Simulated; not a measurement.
# Nb wire along [110], 4 atoms a period: bands by functional and under strain, part 2 of 4

Aim: is the Nb wire along [110], 4 atoms a period a metal or a semiconductor?

DFT PBE, plane waves, PAW; relaxation of a wire's period (the session's first sound run).

So far. Step 2 (Relaxing the period): The cell's length comes to 3.161 Å with spin left out. That is -32 % against the start, more than a small adjustment. 4 contacts a cell pass between under 1.1 and over 1.27 times the sum of covalent radii, so the wire has rearranged from the shape that names it.

### Step 3. Bands of the perfect wire

This step: DFT PBE, plane waves, PAW; channels and complex bands of a perfect wire.

At the relaxed period the Bloch states of the perfect wire are found at each energy: those that move forward count the open channels, and those that decay describe how a disturbance dies away inside the wire itself. An energy step of 0.035 eV is under the 0.039 eV that the program asks for its thermal average at 300 K.

input.yaml reads:

```yaml
crystal:
  lattice:
    - [8.455, 0.0, 0.0]
    - [0.0, 9.141, 0.0]
    - [0.0, 0.0, 3.1607051812]
  atoms:
    - { symbol: Nb, position: [0.375784888, 0.385169866, 0.0] }
    - { symbol: Nb, position: [0.624215112, 0.614778, 0.0] }
    - { symbol: Nb, position: [0.375784888, 0.614778, 0.5] }
    - { symbol: Nb, position: [0.624215112, 0.385169866, 0.5] }
kpoints:
  mp_grid: { grid: [1, 1, 26] }
  band_path: { path: ["Γ", Z], npoints: 50 }
scf:
  occupations: { method: fermi_dirac, width: 0.05 }
hamiltonian:
  xc: pbe
output:
  transmission:
    e_range: [-2, 2]
    de: 0.035
    kmesh: [1, 1]
    reduced_basis: true
    leads: [[0, 0]]
  dos: { e_range: [-5, 4] }
  write_potential: true
  write_density: true
  volumetric_format: npy
  elf: true
```

Started as:

```
$ dft run input.yaml --threads 8 --pin off --max-ram 16384MiB --backend cpu --events-out ev --progress --plain --runs-dir out
```

Numbers of over 12 decimals in the logs are rounded to 6 here.

The program printed:

```text
[...]
Crystal: 4 atoms, lattice volume = 244.282 Å³
Basis set: ecut = 420 eV, 4773 PW (Γ)
Bands: 32, of which v1, the nominal top of the filled ones, is band 26 counted from 1 (25 counted from 0)
Symmetry: 8 space group operations
[...]
k-points: 14 of 26
[...]
SCF iter   1: F=—  HF=-18202.127061 eV  |F-HF|=—  |Δ(HF+E_count)|=         —  Δρ=5.77e-3  dr2=8.34e-2  ethr=1.77e-3  ⟨swp⟩=7.6  Hψ=2127  notcnv=0
[...]
SCF iter   8: F=-18202.137985 eV  HF=-18202.137985 eV  |F-HF|=2.63e-8  |Δ(HF+E_count)|=   1.74e-7  Δρ=2.72e-6  dr2=1.43e-8  ethr=1.92e-10  ⟨swp⟩=5.3  Hψ=1337  notcnv=0
SCF 1 converged in 8 iterations: F = -18202.137985 eV  dr2 = 1.43e-8
[...]
NSCF: frozen V_eff on 51 k-points
transmission: 4 of 24 steps passed
transmission: 8 of 24 steps passed
[...]
transmission: 24 of 24 steps passed
WARN: The output density's exchange-correlation potential varies sharply where the density is thin. Do not read a vacuum level from v_tot or v_xc, or from such a field of the output density. On a cell that repeats whose density bears no net charge and no dipole along the vacuum's axis use v_es (v_loc + v_h of the components); under efield.dipole_correction with no amplitude use v_es + v_field, which holds any externa [...]
Second SCF, for the conductance: iteration 1, dr2 2.958e-4 eV
Second SCF, for the conductance: iteration 2, dr2 6.115e-5 eV
Second SCF, for the conductance: iteration 3, dr2 4.045e-5 eV
Second SCF, for the conductance: iteration 4, dr2 3.306e-6 eV
Second SCF, for the conductance: iteration 5, dr2 4.926e-7 eV
Second SCF, for the conductance: iteration 6, dr2 4.367e-8 eV
transmission: 4 of 24 steps passed
transmission: 8 of 24 steps passed
[...]
transmission: 24 of 24 steps passed
SCF converged after 8 iterations
Free energy (F): -18202.137985 eV
[...]
Internal energy: -18202.116500 eV  (E = F + TS)
E sigma→0 (E₀):  -18202.127243 eV
Entropy (-TS):   -0.021485 eV (-5.371 meV/atom)
Fermi energy:    3.341276 eV
[...]
--- Band table (eV; the first three rows and the last of 14) ---
  k-point 0: bands = [... 22 lower, 2.7268, 2.7754, 2.8547, 2.8923, 3.7758, 3.8174, 3.8276, 3.9221, ... 2 higher]
  k-point 1: bands = [... 22 lower, 2.6587, 2.7389, 2.8065, 2.8693, 3.8432, 3.8900, 3.9225, 3.9456, ... 2 higher]
  k-point 2: bands = [... 22 lower, 2.4962, 2.6146, 2.6391, 2.9123, 4.0139, 4.0148, 4.0225, 4.1000, ... 2 higher]
  k-point 13: bands = [... 22 lower, 1.9775, 1.9775, 3.2385, 3.2385, 4.2886, 4.2886, 4.7332, 4.7332, ... 2 higher]
--- Transmission ---
  basis      : 679 plane waves across, 4 finite elements along
  points     : 1, standing for a mesh of 1 x 1
  filling    : by a second SCF (6 iterations) under fermi_dirac of width 0.025852 eV on a mesh of 1 x 1 x 42, whose Fermi level is 3.345746 eV
  energies   : 115 from -2.000000 to 1.990000 eV about the Fermi level, 0.035000 eV apart; the leads are filled to 0.000000 eV, and channels, transmission and decay are at -0.005000 eV
  crystal 0  : Nb4, at the sites [0, 0], period 3.1607 Å: whole cells are its period
    offset         : up to 0.0000 Å between an atom of the period and one for which it stands
    filled         : 0.1 meV over the level at which it is neutral
    channels       : 0.000000e0 a spin
    conductance    : 2.8498e13 S/m² at 300 K; may be off by some 0.4 % by where its bands' edges are placed, 0.0 % from the distance to neutral
    slowest decay  : 0.0649 /Å at (0.0000, 0.0000)
```

Wall time 50 s (8 threads of AMD EPYC 9B45 (Zen 5), shared host); peak memory 1.9 GiB; 4.8 min of CPU time.

This step gave:

| Quantity | Value |
| --- | --- |
| energy at zero smearing | -18202.1272 eV |
| channels at the energy nearest the Fermi level, one spin | 0 |
| conductance of the lead as this run defines it | 0.2843 G₀ |
| slowest decay in the lead at the energy nearest the Fermi level | 0.0649 Å⁻¹ |
| band gap | 0.1473 eV |

Table of open channels of the lead, one spin by energy, zero at the Fermi level:

| energy (eV) | open channels of the lead, one spin |
| --- | --- |
| -2.0000 | 5 |
| -1.7550 | 3 |
| -1.5100 | 11 |
| -1.2650 | 6 |
| -0.9850 | 6 |
| -0.7400 | 6 |
| -0.4950 | 4 |
| -0.2500 | 4 |
| -0.0050 | 0 |
| 0.2400 | 4 |
| 0.4850 | 7 |
| 0.7650 | 7 |
| 1.0100 | 6 |
| 1.2550 | 6 |
| 1.5000 | 6 |
| 1.7450 | 8 |

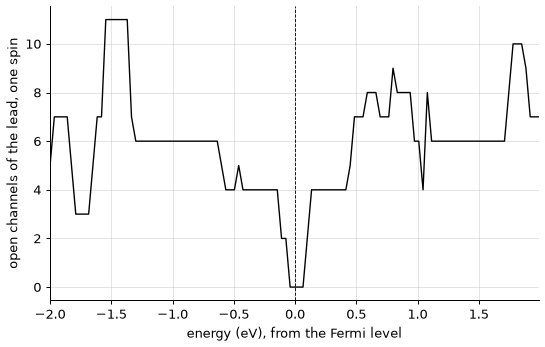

Open channels of the lead, one spin against energy.

The slowest values at each energy, most degenerate partners merged, listed up to 1.5 1/Å. Im kz of the slowest decaying states against energy, zero at the Fermi level:

| energy (eV) | decay 1 (Å⁻¹) | decay 2 (Å⁻¹) | decay 3 (Å⁻¹) | decay 4 (Å⁻¹) |
| --- | --- | --- | --- | --- |
| -2.000 | 0.0267 | 0.0702 | 0.348 | 0.462 |
| -1.510 | 0.490 | 0.596 | 0.689 | 0.870 |
| -0.985 | 0.150 | 0.151 | 0.164 | 0.425 |
| -0.495 | 0.049 | 0.0915 | 0.103 | 0.157 |
| -0.005 | 0.0649 | 0.0728 | 0.0827 | 0.103 |
| 0.485 | 0.123 | 0.149 | 0.177 | 0.284 |
| 1.010 | 0.0697 | 0.103 | 0.178 | 0.181 |
| 1.500 | 0.122 | 0.132 | 0.148 | 0.185 |

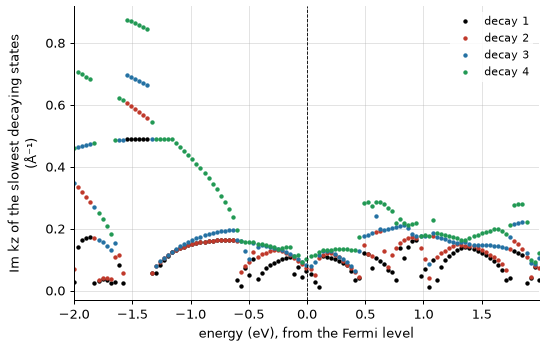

Im kz of the slowest decaying states, plotted against energy.

Electronic bands along the path, in eV, zero at the Fermi level:

| point | band 23 | band 24 | band 25 | band 26 | band 27 | band 28 | band 29 | band 30 |
| --- | --- | --- | --- | --- | --- | --- | --- | --- |
| Γ | -0.61 | -0.57 | -0.49 | -0.45 | 0.43 | 0.48 | 0.49 | 0.58 |
| Z | -1.36 | -1.36 | -0.10 | -0.10 | 0.95 | 0.95 | 1.39 | 1.39 |

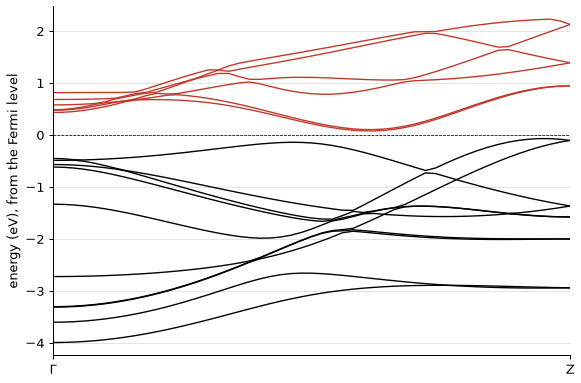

Electronic bands along the path; lines of filled and empty bands in two colours.

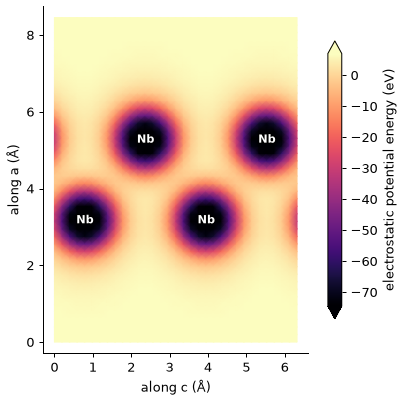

Electrostatic potential energy in the ca plane at fractional y = 0.385, with atoms of Nb within 0.2 Å of it. With pseudopotentials it is smooth inside the atoms' cores, unlike the true potential. The map starts off the cell's origin, so that atoms lie inside it.

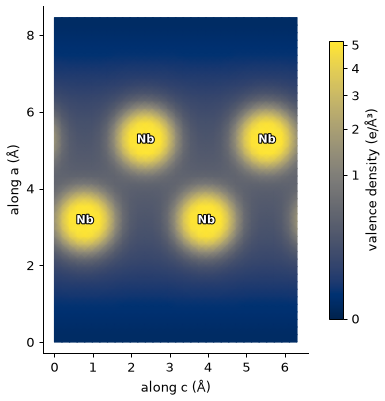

Valence density in the ca plane at fractional y = 0.385, with atoms of Nb within 0.2 Å of it. It is the smooth field of the valence electrons, not physical close to the nuclei. The map starts off the cell's origin, so that atoms lie inside it. The colour scale is stretched toward low values.

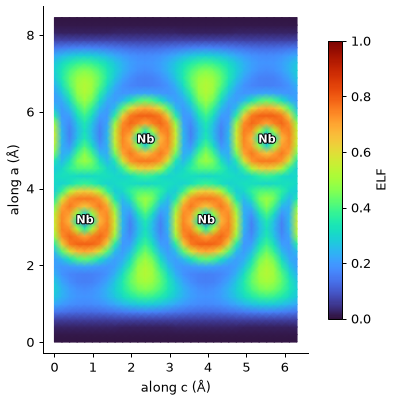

ELF in the ca plane at fractional y = 0.385, with atoms of Nb within 0.2 Å of it. It is the smooth field of the valence electrons, not physical close to the nuclei. The map starts off the cell's origin, so that atoms lie inside it.

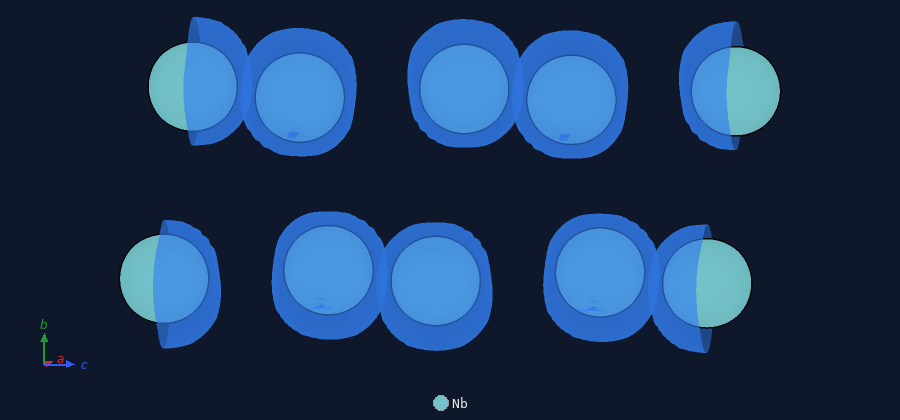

Surface of ELF = 0.71. 1×1×2 cells are drawn.

By hand: the program gives 2.8498 × 10^13 S/m² over the cell's cross-section of 77.29 Å² = 7.729 × 10^-19 m², so one cell conducts 2.203 × 10^-5 S. Divided by G0 = 2e²/h = 7.748 × 10^-5 S this is 0.284 G0, a resistance of 45.4 kΩ.

At the computed energy nearest the Fermi level there are 0 channels a spin, and the thermal average gives 0.284 G₀; the gap is 0.15 eV.

### Step 4. Levels at the same atoms, level LDA, cutoff 420 eV

This step: DFT LDA, plane waves, PAW; bands of a perfect wire at the PBE geometry.

The atoms stay at the PBE geometry and the functional changes. At fixed atoms LDA and the gradient-corrected functionals usually give like bands; this run checks that. Against the first PBE run of this kind, the mesh along the wire has 19 points against 26.

input.yaml, the sections that differ from step 3:

```yaml
kpoints:
  mp_grid: { grid: [1, 1, 19] }
  band_path: { path: ["Γ", Z], npoints: 50 }
hamiltonian:
  xc: lda
# crystal, scf: as in step 3
# output: removed
```

The program printed:

```text
[...]
Crystal: 4 atoms, lattice volume = 244.282 Å³
Basis set: ecut = 420 eV, 4773 PW (Γ)
Bands: 32, of which v1, the nominal top of the filled ones, is band 26 counted from 1 (25 counted from 0)
Symmetry: 8 space group operations
[...]
k-points: 10 of 19
[...]
SCF iter   1: F=—  HF=-17762.308165 eV  |F-HF|=—  |Δ(HF+E_count)|=         —  Δρ=7.28e-3  dr2=8.92e-2  ethr=1.77e-3  ⟨swp⟩=7.6  Hψ=1520  notcnv=0
[...]
SCF iter   8: F=-17762.300181 eV  HF=-17762.300181 eV  |F-HF|=5.99e-9  |Δ(HF+E_count)|=   1.00e-7  Δρ=2.02e-6  dr2=9.92e-9  ethr=1.92e-10  ⟨swp⟩=4.1  Hψ=841  notcnv=0
SCF 1 converged in 8 iterations: F = -17762.300181 eV  dr2 = 9.92e-9
[...]
SCF converged after 8 iterations
Free energy (F): -17762.300181 eV
[...]
Internal energy: -17762.276511 eV  (E = F + TS)
E sigma→0 (E₀):  -17762.288346 eV
Entropy (-TS):   -0.023670 eV (-5.917 meV/atom)
Fermi energy:    3.054557 eV
[...]
--- Band table (eV; the first three rows and the last of 10) ---
  k-point 0: bands = [... 22 lower, 2.4557, 2.4983, 2.5810, 2.6241, 3.4290, 3.5355, 3.5463, 3.6202, ... 2 higher]
  k-point 1: bands = [... 22 lower, 2.3340, 2.4321, 2.4728, 2.6082, 3.5541, 3.6447, 3.6642, 3.7128, ... 2 higher]
  k-point 2: bands = [... 22 lower, 2.0780, 2.1797, 2.2636, 2.6865, 3.6886, 3.7906, 3.8106, 3.8596, ... 2 higher]
  k-point 9: bands = [... 22 lower, 1.6375, 1.8129, 2.8497, 2.9935, 3.9834, 3.9915, 4.3241, 4.5197, ... 2 higher]
```

Elapsed: 0.97 s, on 8 threads; peak memory 0.73 GiB.

This step gave:

| Quantity | Value |
| --- | --- |
| energy at zero smearing | -17762.2883 eV |
| band gap | 0.1351 eV |

Electronic bands along the path, in eV, zero at the Fermi level:

| point | band 23 | band 24 | band 25 | band 26 | band 27 | band 28 | band 29 | band 30 |
| --- | --- | --- | --- | --- | --- | --- | --- | --- |
| Γ | -0.60 | -0.56 | -0.47 | -0.43 | 0.37 | 0.48 | 0.49 | 0.57 |
| Z | -1.34 | -1.34 | -0.10 | -0.10 | 0.97 | 0.97 | 1.36 | 1.36 |

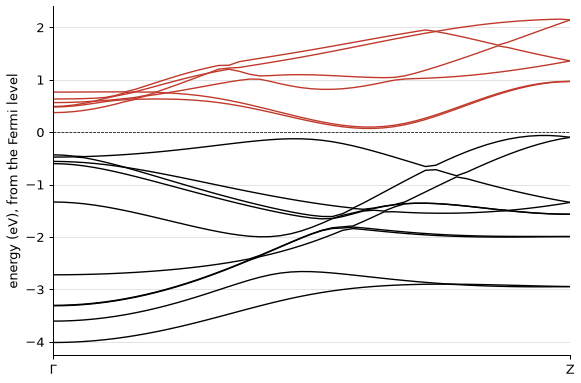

Electronic bands along the path; lines of filled and empty bands in two colours.

The gap is 0.135 eV, against 0.147 eV under PBE at the relaxed period.

### Step 5. Levels at the same atoms, level PBEsol, cutoff 420 eV

This step: DFT PBEsol, plane waves, PAW; bands of a perfect wire at the PBE geometry.

The atoms stay at the PBE geometry and the functional changes. At fixed atoms LDA and the gradient-corrected functionals usually give like bands; this run checks that. Against the first PBE run of this kind, the mesh along the wire has 19 points against 26.

input.yaml: that of step 4 with these lines changed.

```diff
@@ -16,2 +16,2 @@
 hamiltonian:
-  xc: lda
+  xc: pbesol
```

The program printed:

```text
[...]
Crystal: 4 atoms, lattice volume = 244.282 Å³
Basis set: ecut = 420 eV, 4773 PW (Γ)
Bands: 32, of which v1, the nominal top of the filled ones, is band 26 counted from 1 (25 counted from 0)
Symmetry: 8 space group operations
[...]
k-points: 10 of 19
[...]
--- Band table (eV; the first three rows and the last of 10) ---
  k-point 0: bands = [... 22 lower, 2.6320, 2.6916, 2.7716, 2.8001, 3.6848, 3.7324, 3.7431, 3.8607, ... 2 higher]
  k-point 1: bands = [... 22 lower, 2.5117, 2.6247, 2.6511, 2.7990, 3.8085, 3.8611, 3.9050, 3.9080, ... 2 higher]
  k-point 2: bands = [... 22 lower, 2.2575, 2.3603, 2.4543, 2.8780, 3.9456, 4.0321, 4.0558, 4.1126, ... 2 higher]
  k-point 9: bands = [... 22 lower, 1.8167, 1.9913, 3.0315, 3.1774, 4.1596, 4.1672, 4.5484, 4.7422, ... 2 higher]
[key lines of the parts left out:]
SCF converged after 8 iterations
Free energy (F): -17974.058453 eV
Fermi energy:    3.246844 eV
```

Run time: 1.1 s. Hardware: 8 threads; peak memory 0.74 GiB.

The electronic bands at the labelled points (eV, zero at the Fermi level):

| point | band 23 | band 24 | band 25 | band 26 | band 27 | band 28 | band 29 | band 30 |
| --- | --- | --- | --- | --- | --- | --- | --- | --- |
| Γ | -0.61 | -0.56 | -0.48 | -0.45 | 0.44 | 0.49 | 0.50 | 0.61 |
| Z | -1.35 | -1.35 | -0.11 | -0.11 | 0.95 | 0.95 | 1.39 | 1.39 |

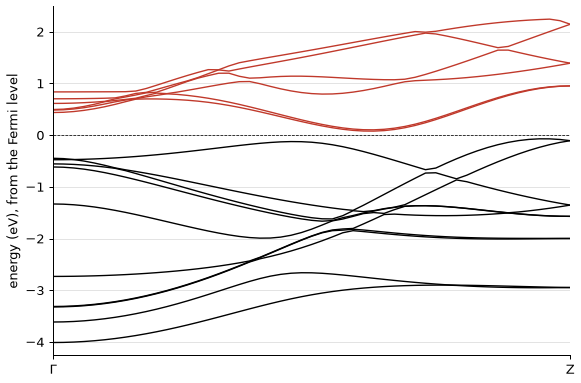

Electronic bands along the path; lines of filled and empty bands in two colours.

The gap is 0.149 eV, against 0.147 eV under PBE at the relaxed period.

### Step 6. Another level of theory, level r2SCAN, cutoff 500 eV

This step: DFT r2SCAN, plane waves, PAW; bands of a perfect wire at the PBE geometry.

The atoms stay at the PBE geometry and the functional changes. r2SCAN also reads the kinetic-energy density; it often gives larger moments and wider gaps than PBE, at a higher cost. Against the first PBE run of this kind, the cutoff is 500 eV against 420 and the mesh along the wire has 19 points against 26.

input.yaml: that of step 5 with these lines changed.

```diff
@@ -16,2 +16,2 @@
 hamiltonian:
-  xc: pbesol
+  xc: r2scan
```

The program printed:

```text
[...]
Crystal: 4 atoms, lattice volume = 244.282 Å³
Basis set: ecut = 500 eV, 6253 PW (Γ), exchange–correlation on 256×288×96 points (64 copies of the dense FFT grid, shifted against one another)
Bands: 32, of which v1, the nominal top of the filled ones, is band 26 counted from 1 (25 counted from 0)
Symmetry: 8 space group operations
[...]
k-points: 10 of 19
[...]
--- Band table (eV; the first three rows and the last of 10) ---
  k-point 0: bands = [... 22 lower, 2.6484, 2.7176, 2.7920, 2.8282, 3.8526, 3.8614, 3.9584, 3.9724, ... 2 higher]
  k-point 1: bands = [... 22 lower, 2.5265, 2.6452, 2.6763, 2.8221, 3.9895, 4.0173, 4.0345, 4.0812, ... 2 higher]
  k-point 2: bands = [... 22 lower, 2.2657, 2.3759, 2.4611, 2.9092, 4.1461, 4.1684, 4.2999, 4.3163, ... 2 higher]
  k-point 9: bands = [... 22 lower, 1.7582, 1.9401, 3.1059, 3.2736, 4.2760, 4.2845, 4.8283, 5.0345, ... 2 higher]
[key lines of the parts left out:]
SCF converged after 9 iterations
Free energy (F): -18247.159389 eV
Fermi energy:    3.372645 eV
```

Elapsed: 2.2 s, on 8 threads; peak memory 1.2 GiB.

The gap is 0.215 eV, against 0.147 eV under PBE at the relaxed period.

### Step 7. Comparing the runs

Times are for 8 threads of AMD EPYC 9B45 (Zen 5), shared host. The series side by side:

| no. | level | band gap (eV) | time | memory (GiB) |
| --- | --- | --- | --- | --- |
| 1 | LDA | 0.1351 | 0.97 s | 0.73 |
| 2 | PBEsol | 0.1492 | 1.1 s | 0.74 |
| 3 | r2SCAN | 0.2154 | 2.2 s | 1.2 |

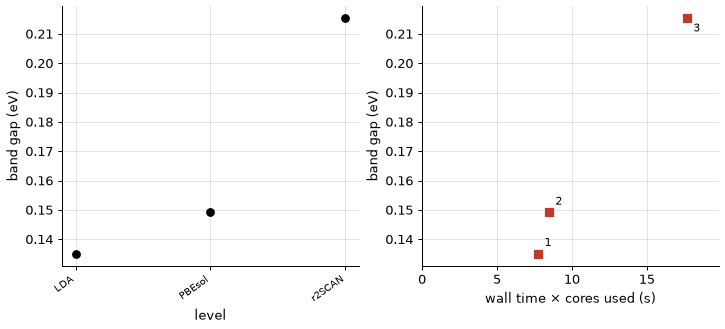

The series as plots; the last panel sets the first result against cost, with the runs numbered as in the table.

[end of part 2 of 4]

[Logs are printed without paths, hosts, clocks, repeated set-up lines and the standing remarks that a program may print on its own settings, such as how far it seeks lower states.]

[Hosts, paths, dates, database ids (printed as entryN), source tags and the programs' standing remarks are cut or masked in the printed files.]
